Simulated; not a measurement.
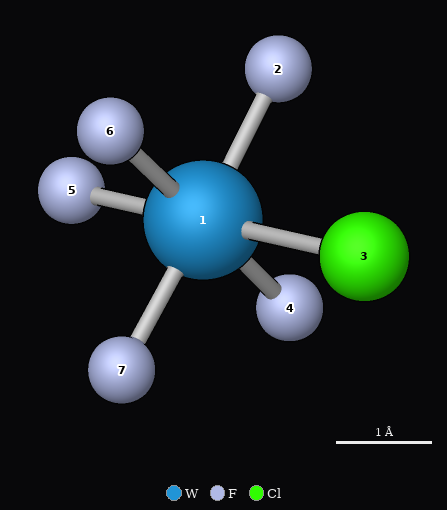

The starting structure (ball-and-stick view, seen at a tilt; atoms are numbered from 1 in the order of the input). Sticks mark near contacts.

Molecular dynamics of WClF5

- system: WClF5
- method: RKS PBE/def2-SVP

One setting was made poor on purpose. It belongs to a series of runs on one base structure; here: dynamics from the start. Figures and captions count atoms from 1; the log counts them from 0 in places.

Input file:
```yaml
crystal:
  periodic: [false, false, false]
  atoms:
    - { symbol: W, position_ang: [0.041867, 0.0, 0.0] }
    - { symbol: F, position_ang: [-0.001975, 0.0, 1.863931] }
    - { symbol: Cl, position_ang: [2.334852, 0.0, 0.0] }
    - { symbol: F, position_ang: [-0.001975, 1.863931, 0.0] }
    - { symbol: F, position_ang: [-1.828818, 0.0, 0.0] }
    - { symbol: F, position_ang: [-0.001975, -1.863931, 0.0] }
    - { symbol: F, position_ang: [-0.001975, 0.0, -1.863931] }
basis:
  gaussian: { orbitals: def2-SVP }
hamiltonian:
  xc: pbe
md:
  timestep: 6.0
  n_steps: 40
  ensemble: nve
  temperature: 500.0
  initial_velocities: maxwell_boltzmann
  seed: 278792
```

Run as:
```bash
dft run input.yaml --threads 4 --pin off --max-ram 5120MiB --backend cpu --events-out ev --progress --plain --runs-dir out
```

What the program printed:
```
Engine: dft, aarch64-unknown-linux-gnu
Functional definition: PBE
  parameter kappa = 0.804
  parameter beta = 0.06672455060314922
  exchange = pbe_x(kappa = kappa, mu = beta*pi^2/3)
  correlation = pbe_c(beta = beta)
1242 factors; their error is unknown
mean field evaluation 1: about -27897.7300 eV, gradient 8.2e1 eV
mean field evaluation 2: about -27712.2879 eV, gradient 3.2e2 eV
mean field evaluation 4: about -27908.1643 eV, gradient 3.0e1 eV
mean field evaluation 8: about -27909.7382 eV, gradient 2.5e-1 eV
mean field evaluation 16: about -27909.6635 eV, gradient 2.2e-3 eV
mean field -27909.66348320 eV, -1025.6612151584 hartree, gradient 2.9e-5 eV, S^2 0.000000; 0 other end points of the search recorded, 0 dependent functions left out
the calculation of the forces begins
reference -27909.66355414 eV, -1025.6612177653 hartree; 38, 38 occupied and 82, 82 virtual orbitals, 1242 factors
md step     0: t =     0.00 fs  T =   500.0 K  F+E_penalty+E_count = -27909.66348320 eV  E_kin = 0.323150 eV  conserved = -27909.34033321 eV  (32 SCF iters)
these checks for a lower state are left out or cut short: starts, cluster_reference, orbital_swaps, neighbouring_geometries, increment
1242 factors; their error is unknown
mean field -27909.60229186 eV, -1025.6589664180 hartree, gradient 1.2e-5 eV, S^2 0.000000; 0 other end points of the search recorded, 0 dependent functions left out
[... from here on the field's lines of each further geometry are left out, up to the last ...]
md step     1: t =     6.00 fs  T =   416.7 K  F+E_penalty+E_count = -27909.60229186 eV  E_kin = 0.269315 eV  conserved = -27909.33297722 eV  (38 SCF iters)
md step     2: t =    12.00 fs  T =   291.1 K  F+E_penalty+E_count = -27909.51373495 eV  E_kin = 0.188148 eV  conserved = -27909.32558702 eV  (37 SCF iters)
md step     3: t =    18.00 fs  T =   268.2 K  F+E_penalty+E_count = -27909.50272695 eV  E_kin = 0.173326 eV  conserved = -27909.32940091 eV  (32 SCF iters)
md step     4: t =    24.00 fs  T =   285.8 K  F+E_penalty+E_count = -27909.51997451 eV  E_kin = 0.184709 eV  conserved = -27909.33526581 eV  (36 SCF iters)
md step     5: t =    30.00 fs  T =   231.6 K  F+E_penalty+E_count = -27909.48286664 eV  E_kin = 0.149696 eV  conserved = -27909.33317072 eV  (37 SCF iters)
md step     6: t =    36.00 fs  T =   156.7 K  F+E_penalty+E_count = -27909.42705426 eV  E_kin = 0.101251 eV  conserved = -27909.32580283 eV  (32 SCF iters)
md step     7: t =    42.00 fs  T =   183.4 K  F+E_penalty+E_count = -27909.44888938 eV  E_kin = 0.118535 eV  conserved = -27909.33035400 eV  (32 SCF iters)
md step     8: t =    48.00 fs  T =   231.0 K  F+E_penalty+E_count = -27909.48669309 eV  E_kin = 0.149272 eV  conserved = -27909.33742115 eV  (38 SCF iters)
md step     9: t =    54.00 fs  T =   171.2 K  F+E_penalty+E_count = -27909.44267902 eV  E_kin = 0.110631 eV  conserved = -27909.33204825 eV  (37 SCF iters)
md step    10: t =    60.00 fs  T =    97.8 K  F+E_penalty+E_count = -27909.38814163 eV  E_kin = 0.063186 eV  conserved = -27909.32495566 eV  (32 SCF iters)
md step    11: t =    66.00 fs  T =   146.1 K  F+E_penalty+E_count = -27909.42263217 eV  E_kin = 0.094393 eV  conserved = -27909.32823881 eV  (33 SCF iters)
md step    12: t =    72.00 fs  T =   257.0 K  F+E_penalty+E_count = -27909.50151848 eV  E_kin = 0.166109 eV  conserved = -27909.33540905 eV  (33 SCF iters)
md step    13: t =    78.00 fs  T =   288.1 K  F+E_penalty+E_count = -27909.52150568 eV  E_kin = 0.186176 eV  conserved = -27909.33532974 eV  (38 SCF iters)
md step    14: t =    84.00 fs  T =   246.9 K  F+E_penalty+E_count = -27909.48757150 eV  E_kin = 0.159594 eV  conserved = -27909.32797728 eV  (37 SCF iters)
md step    15: t =    90.00 fs  T =   259.1 K  F+E_penalty+E_count = -27909.49751659 eV  E_kin = 0.167443 eV  conserved = -27909.33007386 eV  (32 SCF iters)
md step    16: t =    96.00 fs  T =   293.4 K  F+E_penalty+E_count = -27909.52606907 eV  E_kin = 0.189625 eV  conserved = -27909.33644382 eV  (37 SCF iters)
md step    17: t =   102.00 fs  T =   237.7 K  F+E_penalty+E_count = -27909.48664346 eV  E_kin = 0.153637 eV  conserved = -27909.33300644 eV  (38 SCF iters)
md step    18: t =   108.00 fs  T =   150.1 K  F+E_penalty+E_count = -27909.42331591 eV  E_kin = 0.097029 eV  conserved = -27909.32628717 eV  (34 SCF iters)
md step    19: t =   114.00 fs  T =   159.9 K  F+E_penalty+E_count = -27909.43048449 eV  E_kin = 0.103359 eV  conserved = -27909.32712568 eV  (32 SCF iters)
md step    20: t =   120.00 fs  T =   252.2 K  F+E_penalty+E_count = -27909.49688589 eV  E_kin = 0.162981 eV  conserved = -27909.33390537 eV  (32 SCF iters)
md step    21: t =   126.00 fs  T =   290.2 K  F+E_penalty+E_count = -27909.52443549 eV  E_kin = 0.187566 eV  conserved = -27909.33686931 eV  (38 SCF iters)
md step    22: t =   132.00 fs  T =   231.5 K  F+E_penalty+E_count = -27909.47870324 eV  E_kin = 0.149602 eV  conserved = -27909.32910091 eV  (37 SCF iters)
md step    23: t =   138.00 fs  T =   220.9 K  F+E_penalty+E_count = -27909.46883454 eV  E_kin = 0.142746 eV  conserved = -27909.32608832 eV  (32 SCF iters)
md step    24: t =   144.00 fs  T =   307.9 K  F+E_penalty+E_count = -27909.53372593 eV  E_kin = 0.199014 eV  conserved = -27909.33471239 eV  (37 SCF iters)
md step    25: t =   150.00 fs  T =   345.6 K  F+E_penalty+E_count = -27909.55901119 eV  E_kin = 0.223380 eV  conserved = -27909.33563157 eV  (38 SCF iters)
md step    26: t =   156.00 fs  T =   305.2 K  F+E_penalty+E_count = -27909.52608968 eV  E_kin = 0.197276 eV  conserved = -27909.32881395 eV  (37 SCF iters)
md step    27: t =   162.00 fs  T =   311.0 K  F+E_penalty+E_count = -27909.52823932 eV  E_kin = 0.201023 eV  conserved = -27909.32721616 eV  (33 SCF iters)
md step    28: t =   168.00 fs  T =   393.5 K  F+E_penalty+E_count = -27909.58819387 eV  E_kin = 0.254327 eV  conserved = -27909.33386644 eV  (38 SCF iters)
md step    29: t =   174.00 fs  T =   420.3 K  F+E_penalty+E_count = -27909.61047795 eV  E_kin = 0.271670 eV  conserved = -27909.33880765 eV  (36 SCF iters)
md step    30: t =   180.00 fs  T =   308.6 K  F+E_penalty+E_count = -27909.53121836 eV  E_kin = 0.199426 eV  conserved = -27909.33179215 eV  (37 SCF iters)
md step    31: t =   186.00 fs  T =   194.6 K  F+E_penalty+E_count = -27909.45105085 eV  E_kin = 0.125743 eV  conserved = -27909.32530806 eV  (32 SCF iters)
md step    32: t =   192.00 fs  T =   196.9 K  F+E_penalty+E_count = -27909.45868232 eV  E_kin = 0.127254 eV  conserved = -27909.33142816 eV  (32 SCF iters)
md step    33: t =   198.00 fs  T =   214.8 K  F+E_penalty+E_count = -27909.47400721 eV  E_kin = 0.138848 eV  conserved = -27909.33515969 eV  (32 SCF iters)
md step    34: t =   204.00 fs  T =   167.7 K  F+E_penalty+E_count = -27909.43910644 eV  E_kin = 0.108381 eV  conserved = -27909.33072582 eV  (32 SCF iters)
md step    35: t =   210.00 fs  T =   131.8 K  F+E_penalty+E_count = -27909.41216123 eV  E_kin = 0.085174 eV  conserved = -27909.32698677 eV  (32 SCF iters)
md step    36: t =   216.00 fs  T =   176.5 K  F+E_penalty+E_count = -27909.44469441 eV  E_kin = 0.114101 eV  conserved = -27909.33059316 eV  (32 SCF iters)
md step    37: t =   222.00 fs  T =   229.5 K  F+E_penalty+E_count = -27909.48442274 eV  E_kin = 0.148304 eV  conserved = -27909.33611859 eV  (32 SCF iters)
md step    38: t =   228.00 fs  T =   194.7 K  F+E_penalty+E_count = -27909.45846139 eV  E_kin = 0.125842 eV  conserved = -27909.33261986 eV  (32 SCF iters)
md step    39: t =   234.00 fs  T =   146.4 K  F+E_penalty+E_count = -27909.42056066 eV  E_kin = 0.094627 eV  conserved = -27909.32593324 eV  (31 SCF iters)
the calculation of the forces begins
reference -27909.46222731 eV, -1025.6538191405 hartree; 38, 38 occupied and 82, 82 virtual orbitals, 1242 factors
1242 factors; their error is unknown
mean field evaluation 384: about -27909.4622 eV, gradient 8.5e-3 eV
mean field -27909.46215674 eV, -1025.6538165474 hartree, gradient 9.8e-6 eV, S^2 0.000000; 1 other end points of the search recorded, 0 dependent functions left out
the calculation of the forces begins
reference -27909.46222731 eV, -1025.6538191405 hartree; 38, 38 occupied and 82, 82 virtual orbitals, 1242 factors
md step    40: t =   240.00 fs  T =   204.5 K  F+E_penalty+E_count = -27909.46215674 eV  E_kin = 0.132155 eV  conserved = -27909.33000194 eV  (33 SCF iters)
```

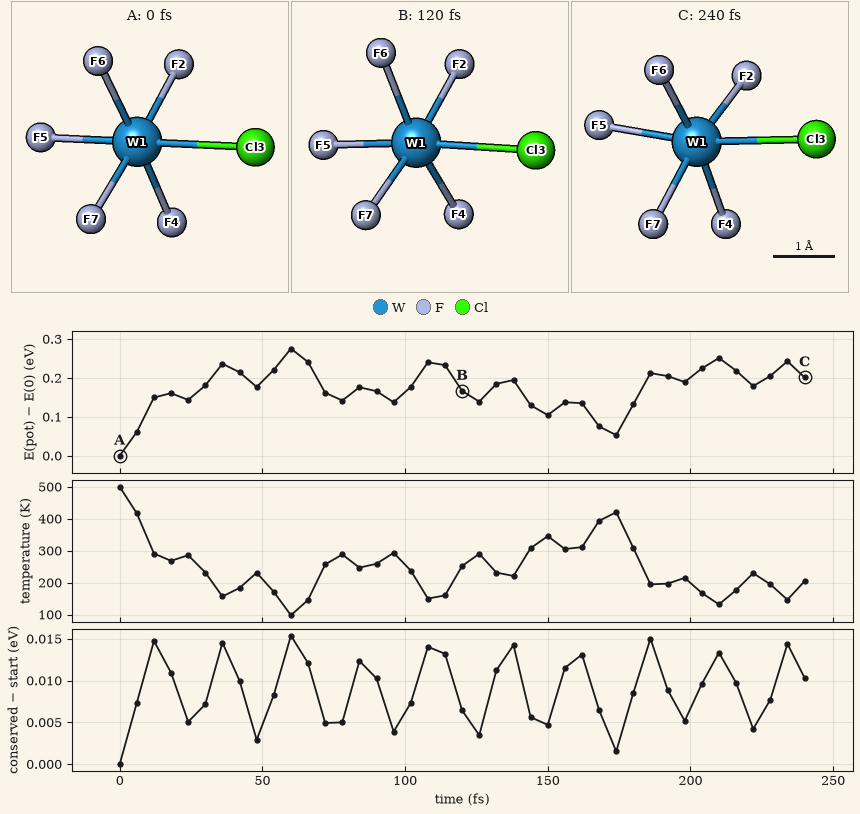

Frames of the molecular dynamics (ball-and-stick, seen at a tilt) above the curves, on which the letters mark them. The trajectory kept here has 41 frames over 240 fs. The temperature starts at 500 K, ranges from 98 to 500 K and averages 250 K over the second half. The potential energy ends 0.201 eV above its first value. The conserved quantity stays within 0.015 eV. After an unweighted best fit of the last frame on the first, the root-mean-square displacement is 0.16 Å.

```
Total energy: -27909.46222731 eV, -1025.6538191405 hartree
Atom 0 at     0.028514     0.003563     0.002912 Å, force     0.600781     0.960995    -0.023033 eV/Å
Atom 1 at     0.047686     0.251001     1.863493 Å, force    -0.022233    -0.489077    -0.319154 eV/Å
Atom 2 at     2.387172    -0.136278     0.048110 Å, force    -0.932138     0.302632    -0.003861 eV/Å
Atom 3 at    -0.084497     1.842892    -0.058284 Å, force     0.027190     0.753989    -0.244654 eV/Å
Atom 4 at    -1.845838    -0.177936     0.114312 Å, force     0.567649     0.081149    -0.060693 eV/Å
Atom 5 at     0.072657    -1.807597    -0.162441 Å, force    -0.181523    -1.637802     0.139775 eV/Å
Atom 6 at     0.004861     0.111451    -1.875033 Å, force    -0.059725     0.028114     0.511619 eV/Å
Dipole moment:     0.060151    -0.062202     0.029429 e Å
```

Trajectory as extended XYZ (Å, eV, eV/Å), 14 of the 41 frames kept, from step=0 to step=40:
```
7
Properties=species:S:1:pos:R:3:forces:R:3 step=0 time_fs=0.0 energy=-27909.66348 temperature=500.0
W     0.0419    0.0000    0.0000    0.0079   0.0000   0.0000
F    -0.0020    0.0000    1.8639   -0.0017   0.0000  -0.0032
Cl    2.3349    0.0000    0.0000   -0.0030   0.0000   0.0000
F    -0.0020    1.8639    0.0000   -0.0017  -0.0032   0.0000
F    -1.8288    0.0000    0.0000    0.0020   0.0000   0.0000
F    -0.0020   -1.8639    0.0000   -0.0017   0.0032   0.0000
F    -0.0020    0.0000   -1.8639   -0.0017   0.0000   0.0032
7
Properties=species:S:1:pos:R:3:forces:R:3 step=3 time_fs=18.0 energy=-27909.50273 temperature=268.2
W     0.0567   -0.0043    0.0250   -1.0430   0.7859  -0.6809
F    -0.0562   -0.1125    1.8674    0.0630   0.2130   0.4979
Cl    2.2764    0.0450   -0.0666    1.3559   0.0213   0.1859
F    -0.0064    1.9115   -0.0675    0.1590  -1.3077   0.3840
F    -1.7935    0.0897   -0.0887   -0.6092  -0.0807   0.1999
F    -0.0233   -1.8844   -0.0031    0.0451   0.4938  -0.0025
F     0.0078   -0.0463   -1.8252    0.0293  -0.1256  -0.5843
7
Properties=species:S:1:pos:R:3:forces:R:3 step=6 time_fs=36.0 energy=-27909.42705 temperature=156.7
W     0.0548    0.0000    0.0392   -1.3267  -1.3527  -0.7713
F    -0.0976   -0.1875    1.9212    0.2225   0.4657  -0.9529
Cl    2.3186    0.0907   -0.1169    0.3418  -0.0904   0.3519
F     0.0118    1.8109   -0.0789    0.0966   1.8303   0.3006
F    -1.8297    0.1627   -0.1439    0.6331  -0.2941   0.3812
F    -0.0386   -1.8468   -0.0068    0.0061  -0.5730   0.0081
F     0.0221   -0.1091   -1.8524    0.0266   0.0143   0.6823
7
Properties=species:S:1:pos:R:3:forces:R:3 step=9 time_fs=54.0 energy=-27909.44268 temperature=171.2
W     0.0344   -0.0089    0.0391    1.3371   0.8750  -1.2833
F    -0.1067   -0.1937    1.8648    0.1128   0.2125   0.6916
Cl    2.3897    0.1286   -0.1364   -0.9745  -0.2009   0.4640
F     0.0477    1.8922   -0.0362    0.0235  -0.9469   0.3069
F    -1.7964    0.1935   -0.1412   -0.4995  -0.1087   0.2188
F    -0.0510   -1.8752   -0.0065    0.0652   0.0745   0.1711
F     0.0396   -0.1708   -1.8043   -0.0646   0.0945  -0.5691
7
Properties=species:S:1:pos:R:3:forces:R:3 step=12 time_fs=72.0 energy=-27909.50152 temperature=257.0
W     0.0320   -0.0090    0.0204    0.9330  -0.0375  -0.1687
F    -0.0936   -0.1609    1.8770    0.1826   0.1439  -0.2040
Cl    2.3842    0.1489   -0.1167   -0.9356  -0.2961   0.3479
F     0.0855    1.8766    0.0512   -0.1629  -0.6035   0.0197
F    -1.8179    0.2032   -0.1022    0.0539  -0.0954   0.0319
F    -0.0533   -1.8945    0.0196    0.0972   0.6208   0.1961
F     0.0462   -0.2157   -1.8253   -0.1683   0.2678  -0.2229
7
Properties=species:S:1:pos:R:3:forces:R:3 step=15 time_fs=90.0 energy=-27909.49752 temperature=259.1
W     0.0440   -0.0105   -0.0034   -0.8415  -0.5322  -0.0624
F    -0.0529   -0.1064    1.8736    0.1228   0.0038  -0.4470
Cl    2.3066    0.1434   -0.0674    0.5130  -0.3175   0.0606
F     0.0985    1.8078    0.1464   -0.2372   1.5460  -0.1187
F    -1.8358    0.1969   -0.0582    0.5584  -0.1585  -0.1286
F    -0.0412   -1.8465    0.0768    0.0254  -0.9024   0.0903
F     0.0271   -0.2175   -1.8800   -0.1408   0.3607   0.6058
7
Properties=species:S:1:pos:R:3:forces:R:3 step=18 time_fs=108.0 energy=-27909.42332 temperature=150.1
W     0.0453   -0.0171   -0.0261   -0.2161   1.0868   1.1289
F     0.0058   -0.0520    1.8199   -0.0981  -0.1915   0.7655
Cl    2.2698    0.1118   -0.0126    1.2982  -0.1365  -0.2051
F     0.0741    1.8990    0.2121   -0.1720  -1.3840  -0.6668
F    -1.7915    0.1681   -0.0335   -0.8218  -0.0216  -0.1451
F    -0.0234   -1.8920    0.1441    0.0160   0.5715  -0.2903
F    -0.0140   -0.1658   -1.8670   -0.0062   0.0752  -0.5871
7
Properties=species:S:1:pos:R:3:forces:R:3 step=22 time_fs=132.0 energy=-27909.47870 temperature=231.5
W     0.0389   -0.0065   -0.0292   -0.1628  -0.9090   0.5663
F     0.0569   -0.0215    1.8587   -0.2423  -0.0267  -0.4762
Cl    2.3585    0.0496    0.0307   -0.4311  -0.0572  -0.3687
F     0.0056    1.7977    0.1493    0.0562   1.7944  -0.2104
F    -1.8520    0.1090   -0.0315    0.6437  -0.2785   0.0267
F     0.0001   -1.8435    0.1621   -0.1159  -0.5617  -0.2859
F    -0.0625   -0.0711   -1.9135    0.2522   0.0387   0.7482
7
Properties=species:S:1:pos:R:3:forces:R:3 step=25 time_fs=150.0 energy=-27909.55901 temperature=345.6
W     0.0328   -0.0044   -0.0159    1.0034   1.0316   0.5702
F     0.0522   -0.0072    1.8401   -0.1936   0.1583   0.2899
Cl    2.4026   -0.0032    0.0275   -1.0920   0.0529  -0.2697
F    -0.0387    1.8835    0.0404    0.1592  -0.7461  -0.0647
F    -1.8321    0.0207   -0.0276   -0.0519  -0.1153   0.1379
F     0.0004   -1.8534    0.1145   -0.0624  -0.2604  -0.3074
F    -0.0572    0.0053   -1.8649    0.2373  -0.1210  -0.3562
7
Properties=species:S:1:pos:R:3:forces:R:3 step=28 time_fs=168.0 energy=-27909.58819 temperature=393.5
W     0.0417    0.0087    0.0048    0.4369  -0.3250  -0.3475
F     0.0168    0.0309    1.8588   -0.0350   0.1707   0.2328
Cl    2.3589   -0.0519    0.0014   -0.4590   0.0898  -0.0243
F    -0.0590    1.9008   -0.0731    0.1200  -0.9549   0.3094
F    -1.8152   -0.0871   -0.0035   -0.2653   0.0979   0.0856
F    -0.0083   -1.8957    0.0214    0.1110   1.1300  -0.1153
F    -0.0142    0.0634   -1.8530    0.0914  -0.2085  -0.1406
7
Properties=species:S:1:pos:R:3:forces:R:3 step=31 time_fs=186.0 energy=-27909.45105 temperature=194.6
W     0.0558    0.0163    0.0217   -1.6256  -0.7540  -0.3593
F    -0.0232    0.0953    1.9042    0.1808   0.0438  -0.6090
Cl    2.2833   -0.0928   -0.0266    1.1838   0.1008   0.2478
F    -0.0640    1.8202   -0.1432   -0.1244   1.7963   0.2885
F    -1.8291   -0.1763    0.0345    0.4164   0.3863  -0.0088
F    -0.0012   -1.8107   -0.0921    0.1168  -1.3299   0.0433
F     0.0425    0.0872   -1.8641   -0.1478  -0.2431   0.3977
7
Properties=species:S:1:pos:R:3:forces:R:3 step=34 time_fs=204.0 energy=-27909.43911 temperature=167.7
W     0.0468    0.0146    0.0303   -0.3703   0.3877  -1.2347
F    -0.0356    0.1678    1.8762    0.2493  -0.0316   0.3216
Cl    2.2954   -0.1246   -0.0334    0.7411   0.1485   0.4160
F    -0.0798    1.9178   -0.1588    0.0977  -1.3496   0.4442
F    -1.7969   -0.2091    0.0714   -0.4558   0.2171  -0.0661
F     0.0256   -1.8627   -0.1928    0.0557   0.5328   0.4939
F     0.0756    0.0770   -1.8267   -0.3176   0.0951  -0.3748
7
Properties=species:S:1:pos:R:3:forces:R:3 step=37 time_fs=222.0 energy=-27909.48442 temperature=229.5
W     0.0312    0.0165    0.0208    0.8744  -1.2028  -0.4564
F    -0.0083    0.2325    1.8770    0.1872  -0.2818  -0.1296
Cl    2.3669   -0.1426   -0.0055   -0.6799   0.2854   0.3057
F    -0.0843    1.8633   -0.1102    0.0237   0.2146   0.0070
F    -1.8194   -0.2043    0.0984   -0.0234   0.1293  -0.0661
F     0.0590   -1.8634   -0.2188   -0.1359   0.6434   0.5501
F     0.0598    0.0787   -1.8374   -0.2460   0.2119  -0.2106
7
Properties=species:S:1:pos:R:3:forces:R:3 step=40 time_fs=240.0 energy=-27909.46216 temperature=204.5
W     0.0285    0.0036    0.0029    0.6008   0.9610  -0.0230
F     0.0477    0.2510    1.8635   -0.0222  -0.4891  -0.3192
Cl    2.3872   -0.1363    0.0481   -0.9321   0.3026  -0.0039
F    -0.0845    1.8429   -0.0583    0.0272   0.7540  -0.2447
F    -1.8458   -0.1779    0.1143    0.5676   0.0811  -0.0607
F     0.0727   -1.8076   -0.1624   -0.1815  -1.6378   0.1398
F     0.0049    0.1115   -1.8750   -0.0597   0.0281   0.5116
```

Key numbers:

```tsv
quantity	value
outcome	finished
mean temperature over the second half	250 K
trajectory	40 steps, 240 fs
ensemble	nve
temperature in the input	500.0 K
time step	6.0 fs
potential energy (last step)	−27909.4622 eV
mean-field energy (last step)	−27909.4622 eV
largest force (length of the vector) (last step)	1.654 eV/Å
hardware	4 threads of Arm Neoverse V2, 24 GiB of memory available, shared host
wall time	65 s (CPU time 4.1 min)
peak memory	0.18 GiB
```

A deliberately poor setting: time step. So short a trajectory is not equilibrated.
